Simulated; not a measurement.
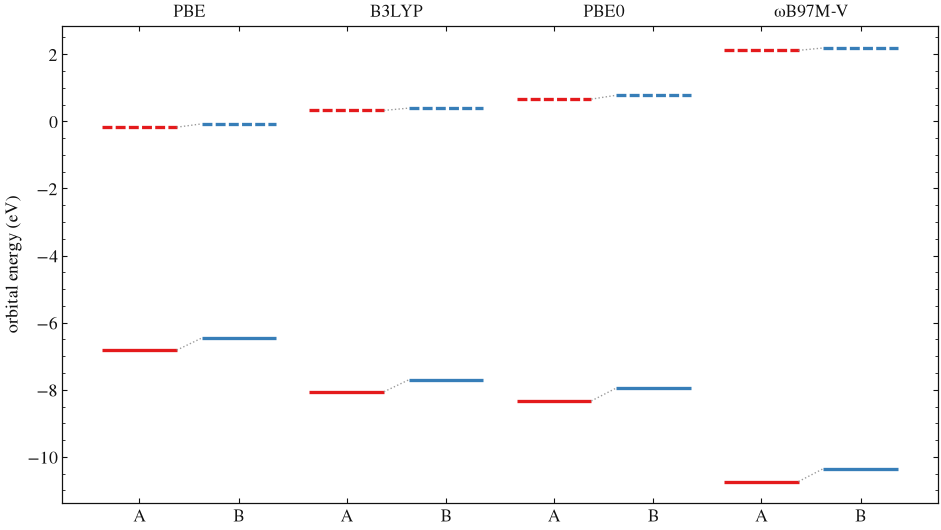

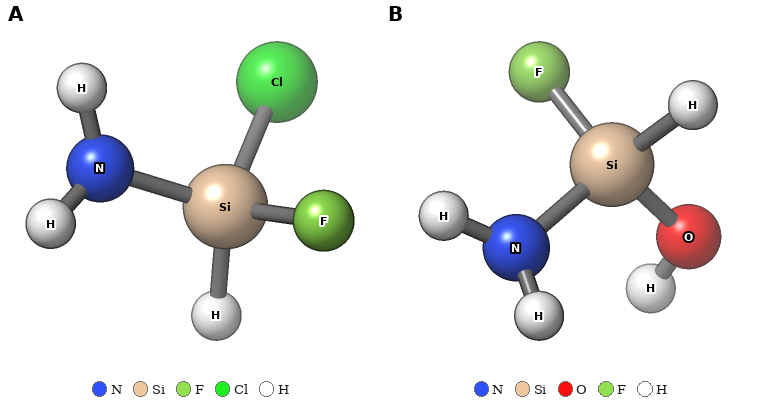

One change: A, SiNH₃ClF (SMILES N[Si@H](F)Cl), becomes B, SiNH₄OF (SMILES N[Si@@H](O)F). Cl on Si is replaced by OH. HOMO (solid) and LUMO (dashed) computed in def2-TZVPP at PBE0-D4/def2-TZVP geometries, both minima by their frequencies, gas phase. Empty levels above zero depend strongly on the basis.

> What does the change do to HOMO and LUMO?

PBE: the HOMO rises by 0.36 eV, the LUMO rises by 0.10 eV, and the separation goes from 6.65 to 6.38 eV. B3LYP: the HOMO rises by 0.36 eV, the LUMO rises by 0.07 eV, and the separation goes from 8.39 to 8.10 eV. PBE0: the HOMO rises by 0.38 eV, the LUMO rises by 0.11 eV, and the separation goes from 9.00 to 8.73 eV. ωB97M-V: the HOMO rises by 0.39 eV, the LUMO rises by 0.07 eV, and the separation goes from 12.85 to 12.54 eV.

> Do the functionals agree on the effect?

They agree on the direction for both levels; the HOMO shift lies between 0.36 and 0.39 eV and the LUMO shift between 0.07 and 0.11 eV, while the separations themselves differ by up to 6.2 eV between functionals.
